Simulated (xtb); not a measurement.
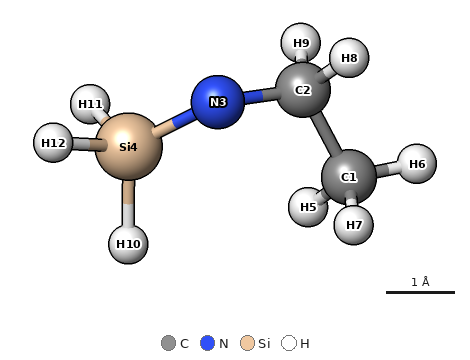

*The input geometry (ball-and-stick view, seen at a tilt; atoms are numbered from 1 in the order of the input).*

Bond lengths as drawn: C–C 1.54 Å, C–H 1.09 to 1.12 Å, C–N 1.41 Å, H–Si 1.49 to 1.52 Å and N–Si 1.65 Å.

**Run report: C$_{2}$H$_{8}$NSi (charge −1), geometry relaxation (part 1 of 2)**

C$_{2}$H$_{8}$NSi, charge −1, computed with GFN2-xTB (xtb 6.7.1 later snapshot).

The geometry comes from this level: GFN2-xTB.

## Log
```
* xtb version 6.7.1
   ID    Z sym.   atoms
    1    6 c      1, 2
    2    7 n      3
    3   14 si     4
    4    1 h      5-12

           -------------------------------------------------
          |                Calculation Setup                |
           -------------------------------------------------

          program call               : xtb coord -o vtight --gfn2 --chrg -1
          coordinate file            : coord
          omp threads                :                     1

           -------------------------------------------------
          |                 G F N 2 - x T B                 |
           -------------------------------------------------

      * Hamiltonian:
        H0-scaling (s, p, d)           1.850000    2.230000    2.230000
        zeta-weighting                 0.500000
      * Dispersion:
        s8                             2.700000
        a1                             0.520000
        a2                             5.000000
        s9                             5.000000
      * Repulsion:
        kExp                           1.500000    1.000000
        rExp                           1.000000
      * Coulomb:
        alpha                          2.000000
        third order                    shell-resolved
        anisotropic                    true
        a3                             3.000000
        a5                             4.000000
        cn-shift                       1.200000
        cn-exp                         4.000000
        max-rad                        5.000000

          ...................................................
          :                      SETUP                      :
          :.................................................:
          :  # basis functions                  30          :
          :  # atomic orbitals                  29          :
          :  # shells                           17          :
          :  # electrons                        26          :
          :  max. iterations                   250          :
          :  Hamiltonian                  GFN2-xTB          :
          :  restarted?                      false          :
          :  GBSA solvation                  false          :
          :  PC potential                    false          :
          :  electronic temp.          300.0000000     K    :
          :  accuracy                    1.0000000          :
          :  -> integral cutoff          0.2500000E+02      :
          :  -> integral neglect         0.1000000E-07      :
          :  -> SCF convergence          0.1000000E-05 Eh   :
          :  -> wf. convergence          0.1000000E-03 e    :
          :  Broyden damping             0.4000000          :
          :  net charge                         -1          :
          :  unpaired electrons                  0          :
          ...................................................

 iter      E             dE          RMSdq      gap      omega  full diag
   1    -13.2570031 -0.132570E+02  0.640E+00    5.16       0.0  T
   2    -13.3447366 -0.877335E-01  0.433E+00    4.60       1.0  T
   3    -13.3435506  0.118602E-02  0.176E+00    5.64       1.0  T
   4    -13.3481149 -0.456435E-02  0.121E+00    4.99       1.0  T
   5    -13.3512177 -0.310276E-02  0.312E-01    5.28       1.0  T
   6    -13.3511982  0.194567E-04  0.164E-01    5.26       1.0  T
   7    -13.3512423 -0.441005E-04  0.415E-02    5.29       1.0  T
   8    -13.3512445 -0.220827E-05  0.148E-02    5.30       1.9  T
   9    -13.3512447 -0.195034E-06  0.404E-03    5.30       7.1  T
  10    -13.3512447 -0.135837E-08  0.180E-03    5.30      16.0  T
  11    -13.3512447 -0.191800E-08  0.654E-04    5.30      44.2  T
  12    -13.3512447 -0.171193E-08  0.207E-04    5.30     139.7  T

   *** convergence criteria satisfied after 12 iterations ***

         #    Occupation            Energy/Eh            Energy/eV
      -------------------------------------------------------------
         1        2.0000           -0.4601368             -12.5210
       ...           ...                  ...                  ...
         7        2.0000           -0.2899622              -7.8903
         8        2.0000           -0.2773416              -7.5468
         9        2.0000           -0.2272545              -6.1839
        10        2.0000           -0.2061978              -5.6109
        11        2.0000           -0.1994890              -5.4284
        12        2.0000           -0.1266980              -3.4476
        13        2.0000           -0.1103467              -3.0027 (HOMO)
        14                          0.0844153               2.2971 (LUMO)
        15                          0.0918054               2.4982
        16                          0.0980288               2.6675
        17                          0.1975835               5.3765
        18                          0.2090990               5.6899
       ...                                ...                  ...
        29                          0.9718919              26.4465
      -------------------------------------------------------------
                  HL-Gap            0.1947620 Eh            5.2997 eV
             Fermi-level           -0.0129657 Eh           -0.3528 eV

 SCC (total)                   0 d,  0 h,  0 min,  0.007 sec
 SCC setup                      ...        0 min,  0.000 sec (  1.552%)
 Dispersion                     ...        0 min,  0.000 sec (  1.083%)
 classical contributions        ...        0 min,  0.000 sec (  0.193%)
 integral evaluation            ...        0 min,  0.001 sec ( 12.562%)
 iterations                     ...        0 min,  0.004 sec ( 55.839%)
 molecular gradient             ...        0 min,  0.002 sec ( 27.196%)
 printout                       ...        0 min,  0.000 sec (  1.352%)

         :::::::::::::::::::::::::::::::::::::::::::::::::::::
         ::                     SUMMARY                     ::
         :::::::::::::::::::::::::::::::::::::::::::::::::::::
         :: total energy             -13.197680635296 Eh    ::
         :: gradient norm              0.000921142368 Eh/a0 ::
         :: HOMO-LUMO gap              5.299743389944 eV    ::
         ::.................................................::
         :: SCC energy               -13.351238359868 Eh    ::
         :: -> isotropic ES            0.140065890417 Eh    ::
         :: -> anisotropic ES          0.019602615915 Eh    ::
         :: -> anisotropic XC          0.004806961932 Eh    ::
         :: -> dispersion             -0.009098202651 Eh    ::
         :: repulsion energy           0.153557724571 Eh    ::
         :: add. restraining           0.000000000000 Eh    ::
         :: total charge              -1.000000000000 e     ::
         :::::::::::::::::::::::::::::::::::::::::::::::::::::

      -----------------------------------------------------------
     |                   =====================                   |
     |                        A N C O P T                        |
     |                   =====================                   |
     |               Approximate Normal Coordinate               |
     |                Rational Function Optimizer                |
      -----------------------------------------------------------

          ...................................................
          :                      SETUP                      :
          :.................................................:
          :   optimization level         verytight          :
          :   max. optcycles                   240          :
          :   ANC micro-cycles                  20          :
          :   degrees of freedom                30          :
          :.................................................:
          :   RF solver                   davidson          :
          :   write xtbopt.log                true          :
          :   linear?                        false          :
          :   energy convergence         0.1000000E-06 Eh   :
          :   grad. convergence          0.2000000E-03 Eh/α :
          :   maximum RF displ.          1.0000000          :
          :   Hlow (freq-cutoff)         0.1000000E-01      :
          :   Hmax (freq-cutoff)         5.0000000          :
          :   S6 in model hess.         20.0000000          :
          ...................................................

generating ANC from exact Hessian ...
Using Lindh-Hessian (1995)
 Shifting diagonal of input Hessian by    8.7331770852122452E-003
 Lowest  eigenvalues of input Hessian
    0.000000    0.000000    0.000000    0.000000    0.000000    0.000000
    0.010000    0.013022    0.015584    0.022870    0.023439    0.024962
    0.032886    0.037684    0.045515    0.056843    0.060760    0.070355
 Highest eigenvalues
    1.011241    1.080956    1.142455    1.144833    1.246072    1.726565

........................................................................
.............................. CYCLE    1 ..............................
........................................................................

 iter      E             dE          RMSdq      gap      omega  full diag
   1    -13.3512447 -0.133512E+02  0.328E-05    5.30       0.0  T
   2    -13.3512447 -0.952127E-12  0.151E-05    5.30    1912.2  T
   3    -13.3512447  0.172307E-12  0.214E-05    5.30    1350.3  T
     SCC iter.                  ...        0 min,  0.001 sec
     gradient                   ...        0 min,  0.002 sec
 * total energy  :   -13.1976806 Eh     change       -0.3250520E-09 Eh
   gradient norm :     0.0009209 Eh/α   predicted     0.0000000E+00 (-100.00%)
   displ. norm   :     0.0100882 α      lambda       -0.2281916E-05
   maximum displ.:     0.0066355 α      in ANC's #3, #6, #1, ...

........................................................................
.............................. CYCLE    2 ..............................
........................................................................

 iter      E             dE          RMSdq      gap      omega  full diag
   1    -13.3510288 -0.133510E+02  0.983E-03    5.30       0.0  T
   2    -13.3510288 -0.335091E-07  0.612E-03    5.30       4.7  T
   3    -13.3510288 -0.741052E-09  0.172E-03    5.30      16.8  T
   4    -13.3510289 -0.269351E-08  0.545E-04    5.30      53.0  T
   5    -13.3510289 -0.202247E-09  0.487E-04    5.30      59.2  T
     SCC iter.                  ...        0 min,  0.002 sec
     gradient                   ...        0 min,  0.002 sec
 * total energy  :   -13.1976824 Eh     change       -0.1731987E-05 Eh
   gradient norm :     0.0002479 Eh/α   predicted    -0.1140981E-05 ( -34.12%)
   displ. norm   :     0.0108204 α      lambda       -0.8270178E-06
   maximum displ.:     0.0061001 α      in ANC's #3, #5, #4, ...

........................................................................
.............................. CYCLE    3 ..............................
........................................................................

 iter      E             dE          RMSdq      gap      omega  full diag
   1    -13.3510074 -0.133510E+02  0.740E-03    5.30       0.0  T
   2    -13.3510074 -0.481550E-08  0.479E-03    5.30       6.0  T
   3    -13.3510074  0.310679E-08  0.100E-03    5.30      28.9  T
   4    -13.3510074 -0.413091E-08  0.685E-04    5.30      42.1  T
   5    -13.3510074 -0.919785E-09  0.160E-04    5.30     180.2  T
     SCC iter.                  ...        0 min,  0.001 sec
     gradient                   ...        0 min,  0.002 sec
 * total energy  :   -13.1976831 Eh     change       -0.7821405E-06 Eh
   gradient norm :     0.0003223 Eh/α   predicted    -0.4125126E-06 ( -47.26%)
   displ. norm   :     0.0234533 α      lambda       -0.1258099E-05
   maximum displ.:     0.0160213 α      in ANC's #3, #6, #1, ...

........................................................................
.............................. CYCLE    4 ..............................
........................................................................

 iter      E             dE          RMSdq      gap      omega  full diag
   1    -13.3510368 -0.133510E+02  0.179E-02    5.30       0.0  T
   2    -13.3510368 -0.105310E-07  0.118E-02    5.30       2.4  T
   3    -13.3510368  0.848846E-08  0.218E-03    5.30      13.2  T
   4    -13.3510368 -0.145998E-07  0.101E-03    5.30      28.7  T
   5    -13.3510368 -0.504672E-09  0.346E-04    5.30      83.4  T
   6    -13.3510368 -0.208662E-09  0.114E-04    5.30     252.7  T
     SCC iter.                  ...        0 min,  0.002 sec
     gradient                   ...        0 min,  0.002 sec
 * total energy  :   -13.1976840 Eh     change       -0.8981268E-06 Eh
   gradient norm :     0.0003787 Eh/α   predicted    -0.6287758E-06 ( -29.99%)
   displ. norm   :     0.0097256 α      lambda       -0.4704478E-06
   maximum displ.:     0.0056359 α      in ANC's #3, #1, #5, ...

........................................................................
.............................. CYCLE    5 ..............................
........................................................................

 iter      E             dE          RMSdq      gap      omega  full diag
   1    -13.3510754 -0.133511E+02  0.950E-03    5.30       0.0  T
   2    -13.3510754 -0.613648E-08  0.614E-03    5.30       4.7  T
   3    -13.3510754  0.795113E-08  0.189E-03    5.30      15.3  T
   4    -13.3510754 -0.104791E-07  0.641E-04    5.30      45.1  T
   5    -13.3510754  0.484590E-10  0.326E-04    5.30      88.7  T
     SCC iter.                  ...        0 min,  0.001 sec
     gradient                   ...        0 min,  0.002 sec
 * total energy  :   -13.1976844 Eh     change       -0.3297054E-06 Eh
   gradient norm :     0.0001785 Eh/α   predicted    -0.2361421E-06 ( -28.38%)
   displ. norm   :     0.0026933 α      lambda       -0.1055189E-06
   maximum displ.:     0.0022515 α      in ANC's #1, #2, #5, ...

........................................................................
.............................. CYCLE    6 ..............................
........................................................................

 iter      E             dE          RMSdq      gap      omega  full diag
   1    -13.3510747 -0.133511E+02  0.334E-03    5.30       0.0  T
   2    -13.3510747 -0.771559E-09  0.219E-03    5.30      13.2  T
   3    -13.3510747  0.574373E-09  0.393E-04    5.30      73.5  T
   4    -13.3510747 -0.792056E-09  0.223E-04    5.30     129.4  T
     SCC iter.                  ...        0 min,  0.001 sec
     gradient                   ...        0 min,  0.002 sec
 * total energy  :   -13.1976845 Eh     change       -0.7336497E-07 Eh
   gradient norm :     0.0000751 Eh/α   predicted    -0.5177246E-07 ( -29.43%)
   displ. norm   :     0.0020879 α      lambda       -0.3803432E-07
   maximum displ.:     0.0017068 α      in ANC's #1, #4, #7, ...

   *** GEOMETRY OPTIMIZATION CONVERGED AFTER 6 ITERATIONS ***

------------------------------------------------------------------------
 total energy gain   :        -0.0000038 Eh       -0.0024 kcal/mol
 total RMSD          :         0.0151810 a0        0.0080 Å
 total power (kW/mol):        -0.0016697 (step)   -0.3502 (real)
------------------------------------------------------------------------

 ANCopt (total)                0 d,  0 h,  0 min,  0.029 sec
 optimizer setup                ...        0 min,  0.000 sec (  0.347%)
 model hessian                  ...        0 min,  0.001 sec (  4.112%)
 ANC generation                 ...        0 min,  0.000 sec (  1.067%)
 coordinate transformation      ...        0 min,  0.000 sec (  0.230%)
 single point calculation       ...        0 min,  0.026 sec ( 89.372%)
 optimization log               ...        0 min,  0.001 sec (  1.777%)
 hessian update                 ...        0 min,  0.000 sec (  0.164%)
 rational function              ...        0 min,  0.001 sec (  1.897%)
```

The xtb run behind this (12 atoms in its input) took 0.07 s of wall time on one thread of Arm Neoverse N1. Command: `xtb coord -o vtight --gfn2 --chrg -1 | tee xtb.out`. The host was shared with other jobs.
